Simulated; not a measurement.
# Electron bands of SnS

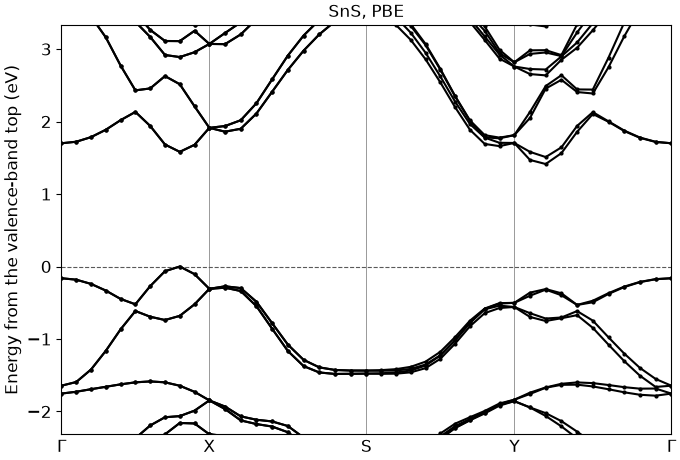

A single layer of SnS with a rectangular cell, 2.9 Å from its lowest to its highest nuclei, with a = 4.320 Å and b = 4.069 Å in the plane. The bands below were calculated with the PBE functional and spin–orbit coupling (a plane-wave cutoff of 420 eV and 6 × 6 × 1 k-points). Dots are the computed points. Zero is the top of the valence band.

Along this path the valence-band top lies between X and Γ (about 20 % of the way from X) and the conduction-band bottom between Y and Γ (about 20 % of the way from Y). The gap between them is 1.41 eV and indirect; the smallest vertical gap is 1.58 eV, between X and Γ (about 20 % of the way from X). Gaps from PBE tend to fall short of measured ones, often by a third or more.

| point | highest filled (eV) | lowest empty (eV) | difference (eV) |
| --- | --- | --- | --- |
| Γ | −0.16 | 1.70 | 1.86 |
| X | −0.31 | 1.91 | 2.22 |
| S | −1.44 | 3.55 | 4.99 |
| Y | −0.50 | 1.70 | 2.21 |

Some of these levels lie outside the frame of the plot.

The run (SCF and bands, PBE, spin-orbit, SnS, 4 atoms, k-mesh 6×6×1, cutoff 420 eV) took 11 s on 1 × NVIDIA H100 80GB HBM3 (shared by up to 6 runs) with 3 threads of AMD EPYC 7R13 (Zen 3), shared host.
